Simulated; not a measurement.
Single-point calculation, with input and output: Ge8Cl (charge −1)

System: Ge8Cl (slab, 9 atoms in the cell, total charge −1).
Method: DFT, PBE, dispersion d3bj, plane waves, PAW, PAW set soft_1.

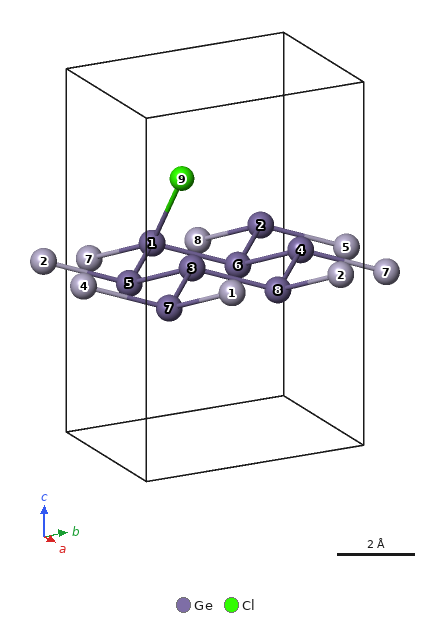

Fig. 1: The structure (ball-and-stick view of the cell of the calculation, with the vacuum cut short, seen slightly off an axis; neighbours outside the cell are drawn fainter; atoms are numbered from 1 in the order of the input). An atom can appear more than once, as a periodic image. Near neighbours in the periodic cell (some may lie outside the picture): Ge has 1 Cl at 2.53 Å and 3 Ge at 2.42 Å; Ge has 3 Ge at 2.42 Å; Cl has 1 Ge at 2.53 Å.

Input file:
```yaml
crystal:
  lattice:
    - [8.045379068, 0.0, 0.0]
    - [-4.022689534, 6.967502656, 0.0]
    - [0.0, 0.0, 16.1842610214]
  atoms:
    - { symbol: Ge, position: [0.1666666667, 0.3333333333, 0.2894331113] }
    - { symbol: Ge, position: [0.1666666667, 0.8333333333, 0.2894331113] }
    - { symbol: Ge, position: [0.6666666667, 0.3333333333, 0.2894331113] }
    - { symbol: Ge, position: [0.6666666667, 0.8333333333, 0.2894331113] }
    - { symbol: Ge, position: [0.3333333333, 0.1666666667, 0.2471537004] }
    - { symbol: Ge, position: [0.3333333333, 0.6666666667, 0.2471537004] }
    - { symbol: Ge, position: [0.8333333333, 0.1666666667, 0.2471537004] }
    - { symbol: Ge, position: [0.8333333333, 0.6666666667, 0.2471537004] }
    - { symbol: Cl, position: [0.3888888889, 0.3888888889, 0.4102517607], spin: 1.0 }
basis:
  ecutwfc: 420
kpoints:
  mp_grid: { grid: [6, 6, 1] }
hamiltonian:
  xc: pbe
  pseudopotentials: { kind: paw, paw: { folder: soft_1 } }
  dispersion: d3bj
scf:
  occupations: { method: gaussian, width: 0.1 }
output:
  forces: true
  eigenvalues: true
magnetization:
  spin_polarized: true
efield:
  axis: 3
  dipole_correction: true
  ramp_width: 0.04
total_charge: -1
```

Launched with:
```bash
dft run input.yaml --threads 4 --pin off --max-ram 12288MiB --backend cpu --events-out ev --progress --plain --runs-dir out
```

What the program printed:
```
Error: efield: with total_charge ≠ 0 without external_charges — the saw-weighted dipole of a charged cell depends on the ramp position (the isolated-slab reference a dipole correction restores does not exist for a charged slab), so the field energy is ill-defined under the jellium convention; neutralise the cell or drop the efield: block, which crystal.periodic lets a charged slab do
```

Outcome:

```tsv
quantity	value
outcome	refused by the program
hardware	4 threads of Arm Neoverse V1, 24 GiB of memory available, shared host
```

Diagnosis:

Settings chosen away from the usual ones: total_charge set to -1. The program refused the input: “efield: with total_charge ≠ 0 without external_charges — the saw-weighted dipole of a charged cell depends on the ramp position (the isolated-slab reference a dipole correction restores does not exist for a charged slab), so the field energy is ill-defined under the jellium convention …”

Time and hardware: the run behind this (9 atoms in its input) lasted 0.02 s of wall time on 4 threads of Arm Neoverse V1. The machine was shared with other jobs. The program was a development build.
